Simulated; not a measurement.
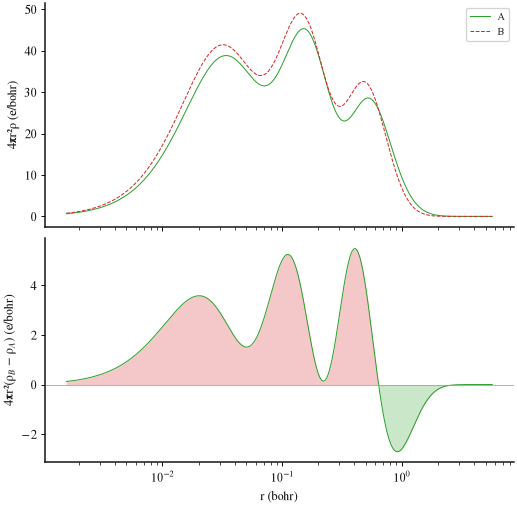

Two nuclei with the same 28 electrons, [Ar] 3d10, were computed: Ge⁴⁺; Se⁶⁺. Theory: non-relativistic Kohn-Sham, LDA (Slater exchange, VWN5 correlation), spin-polarised, spherical densities, point nucleus (computed with the in-house radial solver).

The plot shows both radial densities and the radial density of run B less that of run A; on the logarithmic r axis, areas aren't charges.

Assign A and B and describe the change of the density.

A is Ge⁴⁺; B is Se⁶⁺. B holds 1.9 electrons more than A where the difference is positive (most at r = 0.40 bohr) and 1.9 electrons fewer where it is negative (most at r = 0.92 bohr), with no net change. The larger nuclear charge draws every shell in.

Time and hardware: of two timed runs behind this, the shorter took 8.4 s of wall time and the longer 9 s, on one thread (processor not recorded).
